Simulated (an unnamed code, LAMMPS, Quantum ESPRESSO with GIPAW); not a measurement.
# Si5Ba5O15: from melt to NMR spectrum, part 3 of 3

LAMMPS, the unnamed code and Quantum ESPRESSO with GIPAW; PBE.

So far. Step 3 (Field gradients): The largest coupling is 93.0 MHz, on Ba10 (Ba[7]).

### Step 5. GIPAW: job nmr

Level of this step: DFT, PBE, plane-wave PAW (pslibrary 1.0.0 recipes), scalar-relativistic, GIPAW shieldings (Quantum ESPRESSO with GIPAW).

Linear response to a magnetic field of long wavelength gives the induced current, and from it the shielding tensor of every atom at once.

File nmr.in:

```
&inputgipaw
  job = 'nmr'
  prefix = 'x'
  tmp_dir = './tmp/'
  restart_mode = 'from_scratch'
  verbosity = 'low'
  q_gipaw = 0.01
  spline_ps = .true.
  conv_threshold = 1.0d-12
  use_nmr_macroscopic_shape = .false.
  pawproj(1) = .true.
  pawproj(2) = .true.
  pawproj(3) = .true.
/
```

On the command line:

```sh
$ mpirun -np 4 gipaw.x -in nmr.in > nmr.out
```

What it wrote:

```text
[banner, memory and clock lines left out]
[a note of our patched build left out]

     Parallelizing q-star over 1 images

     IMPORTANT: XC functional enforced from input :
     Exchange-correlation= PBE
                           (   1   4   3   4   0   0   0)
     Any further DFT definition will be discarded
     Please, verify this is what you really want

     In Ba.pbe-spn-kjpaw_psl.1.0.0-gipaw.UPF the largest augmentation function (projectors 4 and 5, L = 2) is 15.9 times
     as large as its charge; the limit is 4.5
     Functions over the limit replaced by smooth ones with the moment of the charge, as in the saved run: 4

     Check: negative core charge=   -0.000003
[...]
projs nearly linearly dependent: l=0  n1,n2= 1, 2  s=  0.99046270
[...]
alpha_pv=     50.7947 eV

     spline_ps is .false., expect some extrapolation errors

     q-space interpolation up to    60.00 Rydberg

     GIPAW job: nmr
     NMR macroscopic correction: no
[...]
Computing the magnetic susceptibility     isolve=0    ethr=  0.1000E-11
     Starting from scratch
     k-point #    1 of     4      pool #  1
[...]
End of magnetic susceptibility calculation

     f-sum rule (1st term):
          -167.2089         -0.0054          0.0050
            -0.0053       -167.2379         -0.0043
             0.0049         -0.0039       -167.2140

     f-sum rule (2nd term):
            -1.0624          0.0038         -0.0053
             0.0037         -1.0470         -0.0000
            -0.0053          0.0004         -1.0494

     f-sum rule (should be  -168.3146):
          -168.2712         -0.0016         -0.0003
            -0.0016       -168.2848         -0.0044
            -0.0005         -0.0034       -168.2634

[... susceptibilities left out ...]
     Contributions to the NMR chemical shifts: -------------------------------

     Macroscopic shape contribution in ppm:                    0.00
             0.0000          0.0000          0.0000
             0.0000          0.0000          0.0000
             0.0000          0.0000          0.0000

     Core contribution in ppm:

     Atom  1  Si  pos: (  0.464663  0.063535  0.254364)  core sigma:         837.79
     Atom  2  Si  pos: ( -0.004084  0.595542  0.500442)  core sigma:         837.79
     Atom  3  Si  pos: (  0.647444  0.787171  0.020107)  core sigma:         837.79
     Atom  4  Si  pos: (  0.553204  0.346285  0.957116)  core sigma:         837.79
     Atom  5  Si  pos: (  0.921809  0.290927  0.764549)  core sigma:         837.79
     Atom  6  Ba  pos: (  0.249895  0.018048  0.767448)  core sigma:        6129.78
     Atom  7  Ba  pos: (  0.718752  0.884709  0.567544)  core sigma:        6129.78
     Atom  8  Ba  pos: (  0.468070  0.448731  0.518328)  core sigma:        6129.78
     Atom  9  Ba  pos: (  0.155615  0.648468  0.057009)  core sigma:        6129.78
     Atom 10  Ba  pos: (  0.984266  0.124148  0.262355)  core sigma:        6129.78
     Atom 11  O   pos: (  0.057730  0.802463  0.520756)  core sigma:         271.07
     Atom 12  O   pos: (  0.450358  0.111608  0.464192)  core sigma:         271.07
     Atom 13  O   pos: (  0.128233  0.485012  0.366418)  core sigma:         271.07
     Atom 14  O   pos: (  0.370836  0.351587  0.848416)  core sigma:         271.07
     Atom 15  O   pos: (  0.258346  1.020377  0.111485)  core sigma:         271.07
[...]
Atom 25  O   pos: (  0.703791  0.312195  0.800027)  core sigma:         271.07

     Bare contribution in ppm:

     Atom  1  Si  pos: (  0.464663  0.063535  0.254364)  bare sigma:         -28.08
[...]
Atom  2  Si  pos: ( -0.004084  0.595542  0.500442)  bare sigma:         -28.83
[...]
Atom  3  Si  pos: (  0.647444  0.787171  0.020107)  bare sigma:         -28.24
[...]
Atom  4  Si  pos: (  0.553204  0.346285  0.957116)  bare sigma:         -28.07
[...]
Atom  1  Si  pos: (  0.464663  0.063535  0.254364)  Total sigma:         407.09
[...]
Si      1    anisotropy:     89.21    eta:    0.7162
[...]
Atom  2  Si  pos: ( -0.004084  0.595542  0.500442)  Total sigma:         399.16
[...]
Si      2    anisotropy:    -68.96    eta:    0.1977
[...]
Atom  3  Si  pos: (  0.647444  0.787171  0.020107)  Total sigma:         402.47
[...]
Si      3    anisotropy:     97.35    eta:    0.3645
[...]
Atom  4  Si  pos: (  0.553204  0.346285  0.957116)  Total sigma:         414.45
[...]
Si      4    anisotropy:     65.87    eta:    0.3863
[...]
Atom  5  Si  pos: (  0.921809  0.290927  0.764549)  Total sigma:         409.90
[...]
Si      5    anisotropy:    -55.04    eta:    0.8360
[...]
Atom  6  Ba  pos: (  0.249895  0.018048  0.767448)  Total sigma:        5019.12
[...]
Ba      6    anisotropy:   -254.41    eta:    0.8328
[...]
Atom  7  Ba  pos: (  0.718752  0.884709  0.567544)  Total sigma:        4844.12
[...]
Ba      7    anisotropy:    453.83    eta:    0.5919
[...]
Atom  8  Ba  pos: (  0.468070  0.448731  0.518328)  Total sigma:        5090.62
[...]
Ba      8    anisotropy:    387.88    eta:    0.3072
[...]
Atom  9  Ba  pos: (  0.155615  0.648468  0.057009)  Total sigma:        5136.26
[...]
Ba      9    anisotropy:    226.03    eta:    0.4129
[...]
Atom 10  Ba  pos: (  0.984266  0.124148  0.262355)  Total sigma:        5111.59
[...]
Ba     10    anisotropy:    356.54    eta:    0.1419
[...]
Atom 11  O   pos: (  0.057730  0.802463  0.520756)  Total sigma:          61.67
[...]
O      11    anisotropy:     97.01    eta:    0.9572
[...]
Atom 12  O   pos: (  0.450358  0.111608  0.464192)  Total sigma:          70.40
[...]
O      12    anisotropy:     82.99    eta:    0.3786
[...]
Atom 13  O   pos: (  0.128233  0.485012  0.366418)  Total sigma:          40.86
[...]
O      13    anisotropy:    -66.32    eta:    0.6955
[...]
Atom 14  O   pos: (  0.370836  0.351587  0.848416)  Total sigma:          65.72
[...]
O      14    anisotropy:    -73.48    eta:    0.3101
[...]
Atom 15  O   pos: (  0.258346  1.020377  0.111485)  Total sigma:          72.02
[...]
O      15    anisotropy:    -34.34    eta:    0.8336
[...]
Atom 16  O   pos: (  0.508601  0.781079  0.817606)  Total sigma:          63.18
[...]
O      16    anisotropy:     91.37    eta:    0.9432
[...]
Atom 17  O   pos: (  0.592009  0.913991  0.198076)  Total sigma:         156.87
[...]
O      17    anisotropy:     32.41    eta:    0.0102
[...]
Atom 18  O   pos: (  0.020504  0.313781 -0.007667)  Total sigma:          57.66
[...]
O      18    anisotropy:    122.64    eta:    0.0602
[...]
Atom 19  O   pos: (  0.950130  0.140755  0.613959)  Total sigma:          38.80
[...]
O      19    anisotropy:   -111.45    eta:    0.0525
[...]
Atom 20  O   pos: (  0.014701  0.503368  0.706049)  Total sigma:         143.23
[...]
O      20    anisotropy:     30.13    eta:    0.2878
[...]
Atom 21  O   pos: (  0.855246  0.825260 -0.014707)  Total sigma:         116.29
[...]
O      21    anisotropy:     79.98    eta:    0.5766
[...]
Atom 22  O   pos: (  0.565083  0.238010  0.150285)  Total sigma:         178.02
[...]
O      22    anisotropy:     62.30    eta:    0.0949
[...]
Atom 23  O   pos: (  0.783276  0.562080  0.451751)  Total sigma:          29.64
[...]
O      23    anisotropy:    -68.48    eta:    0.2515
[...]
Atom 24  O   pos: (  0.598168  0.581851  0.095116)  Total sigma:         173.25
[...]
O      24    anisotropy:     55.20    eta:    0.3679
[...]
Atom 25  O   pos: (  0.703791  0.312195  0.800027)  Total sigma:         167.01
[...]
O      25    anisotropy:     76.24    eta:    0.2701
[...]
```

This build of gipaw.x prints that it isn't audited and that its numbers are no references by themselves.

The f-sum rule, a check on cutoff and mesh, is missed by at most 0.051 electrons on its diagonal, or 0.002 an atom.

### Step 6. Sites, surroundings and shifts

A spectrum shows classes of sites and no single atoms, so each atom is labelled by its neighbours.

To turn shieldings into shifts, lines fitted to measured solids are used. 29Si: δ = (307.6 − σ) / 1.246, zero at TMS, fitted to 11 measured sites in Al2Si2O5(OH)4, Al2SiO5, BaSiO3, Li2Si2O5, LiAlSi2O6, Mg3Si4O10(OH)2, Na2Si2O5, SiO2 and SrLi2SiO4 and others, with a scatter of 1.4 ppm (standard error over the points kept). Those crystals were relaxed in atoms and cell by the unnamed code on the PAW set used for this model (soft_1). The σ that goes into the line is σ_iso plus the shape term of a spherical sample, 8.7 ppm here. The silicon line rests on four-coordinate oxides alone.

The shieldings hold no macroscopic shape term. Neighbours count within bond cut-offs, each next neighbour once, also across a shared edge; Qn counts bridges to any network cation, and angles are those at anions between two network cations; modifiers count anions within a fixed reach (Li 2.6, Na and Ca 3.0, Sr 3.2, Ba 3.4, K 3.45 Å to O), and bonds to H stay out of an anion's mean; (×n) marks like atoms. Qn is a tetrahedron with n bridging anions; a number in brackets is a coordination number. C_Q is for 17O and 137Ba.

```tsv
atom	surroundings	further	mean bond (Å)	bridge angle (°)	σ_iso (ppm)	span (ppm)	δ_iso (ppm)	C_Q (MHz)	η_Q
Si1	Q2	next 2 Si	1.656	138	407.1	110.5	-86.8	-	-
Si2	Q1	next 1 Si	1.655	126	399.2	73.5	-80.4	-	-
Si3	Q2	next 2 Si	1.660	130	402.5	109.2	-83.1	-	-
Si4	Q3	next 3 Si	1.646	141	414.4	74.4	-92.7	-	-
Si5	Q2	next 2 Si	1.638	134	409.9	70.4	-89.1	-	-
Ba6	Ba[7]	-	2.794	-	5019	325	-	-77.1	0.68
Ba7	Ba[7]	-	2.807	-	4844	543	-	57.3	0.51
Ba8	Ba[7]	-	2.898	-	5091	428	-	-74.0	0.49
Ba9	Ba[7]	-	2.863	-	5136	257	-	44.6	0.78
Ba10	Ba[7]	-	2.893	-	5112	373	-	-93.0	0.42
O11	non-bridging Si-O	near 2 Ba	1.635	-	61.7	128.0	-	-2.33	0.24
O12	non-bridging Si-O	near 3 Ba	1.626	-	70.4	93.5	-	-2.99	0.22
O13	non-bridging Si-O	near 3 Ba	1.646	-	40.9	81.7	-	-3.01	0.16
O14	non-bridging Si-O	near 3 Ba	1.601	-	65.7	81.1	-	-2.69	0.37
O15	non-bridging Si-O	near 3 Ba	1.613	-	72.0	43.9	-	-3.21	0.12
O16	non-bridging Si-O	near 3 Ba	1.638	-	63.2	120.1	-	-3.15	0.23
O17	bridging Si-O-Si	near 2 Ba	1.687	128	156.9	32.5	-	-4.41	0.57
O18	non-bridging Si-O	near 3 Ba	1.604	-	57.7	125.1	-	-2.40	0.73
O19	non-bridging Si-O	near 3 Ba	1.617	-	38.8	113.4	-	-2.59	0.27
O20	bridging Si-O-Si	near 1 Ba	1.682	126	143.2	33.0	-	-4.63	0.67
O21	non-bridging Si-O	near 3 Ba	1.614	-	116.3	95.4	-	-2.96	0.35
O22	bridging Si-O-Si	near 2 Ba	1.689	149	178.0	64.3	-	-5.94	0.06
O23	non-bridging Si-O	near 2 Ba	1.633	-	29.6	74.2	-	-2.91	0.37
O24	bridging Si-O-Si	near 1 Ba	1.670	132	173.3	62.0	-	-5.33	0.44
O25	bridging Si-O-Si	near 1 Ba	1.667	143	167.0	83.1	-	-5.31	0.10
```

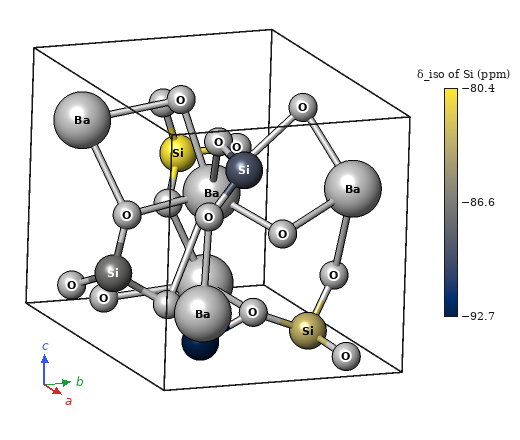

The Si atoms coloured by δ_iso.

Gathered by surroundings (P_Q = |C_Q| (1 + η²/3)^½):

```tsv
nucleus	surroundings	atoms	scale	mean (ppm)	range (ppm)	mean P_Q (MHz)
29Si	Q1	1	δ_iso	-80.4	-	-
29Si	Q2	3	δ_iso	-86.3	-89.1 to -83.1	-
29Si	Q3	1	δ_iso	-92.7	-	-
17O	non-bridging Si-O	10	σ_iso	61.6	29.6 to 116.3	2.87
17O	bridging Si-O-Si	5	σ_iso	163.7	143.2 to 178.0	5.27
137Ba	Ba[7]	5	σ_iso	5040	4844 to 5136	72.81
```

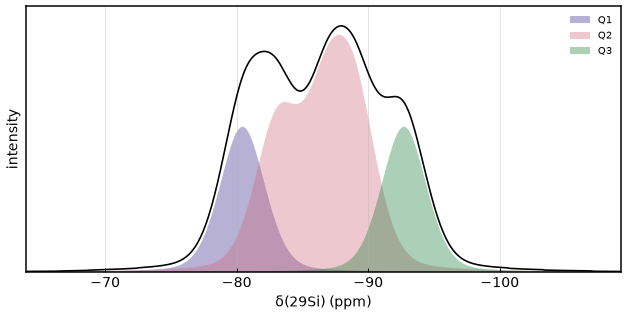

Simulated spectrum: 29Si MAS at 30 kHz, 18.8 T (159.2 MHz), lines broadened by 4 ppm; rigid lattice, with dipolar and J couplings left out. Well-separated maxima, weaker and overlapping ones left out (ppm: height): -82.1: 0.90, -87.9: 1.00.

### Step 7. Results

```yaml
non_bridging_anions_per_network_cation: 2.00
29si_in_q1: 1 atom, mean δ_iso -80.4 ppm
29si_in_q2: 3 atoms, mean δ_iso -86.3 ppm
29si_in_q3: 1 atom, mean δ_iso -92.7 ppm
17o_non_bridging_si_o: 10 atoms, mean σ_iso 61.6 ppm, mean P_Q 2.87 MHz
17o_bridging_si_o_si: 5 atoms, mean σ_iso 163.7 ppm, mean P_Q 5.27 MHz
137ba_ba_with_7_neighbours: 5 atoms, mean σ_iso 5040 ppm, mean P_Q 72.81 MHz
```

The 25 atoms fall into 6 classes of surroundings; 29Si covers δ_iso -92.7 to -80.4 ppm over Q1, Q2 and Q3. The mean 29Si shift falls with the number of bridging anions, by 6 ppm per bridge from Q1 to Q3, the order on which Qn assignments rest, though with so few atoms angles weigh in as well. Non-bridging oxygens have smaller couplings than bridging ones (mean P_Q 2.9 against 5.3 MHz), as their bonds to the modifiers are more ionic. The cell shrank by 0.8 % in volume. A cell this small, quenched at 100 K/ps, samples local units but gives no reliable shares of them. Strain and the lack of motion tend to raise the couplings of tetrahedral and modifier sites above measured ones. In tests on four oxide crystals this set-up gave field gradients 4 to 9 % above those of a second PAW code at oxygen, and 6 % below at Al in corundum. Spin-orbit coupling is missing, which matters for the heavy atoms and their light neighbours. Semilocal functionals place the empty d states of Ba too low, which deshields neighbouring O and F too much. The k mesh (2×2×2, shifted) is coarse and was not converged for this cell.

[Banner, clock, file and message-heading lines were taken out of the pw.x and gipaw.x logs.]

[Logs are printed without paths, hosts, clocks, repeated set-up lines and the standing remarks that a program may print on its own settings, such as how far it seeks lower states.]

[Hosts, paths, dates, database ids (printed as entryN), source tags and the programs' standing remarks are cut or masked in the printed files.]

[Where a shifted k mesh is named, it is that of the shielding runs; field gradients and relaxations by the unnamed code can have run on the unshifted mesh.]

[This study's Quantum ESPRESSO runs used a patched development version (8.0dev).]
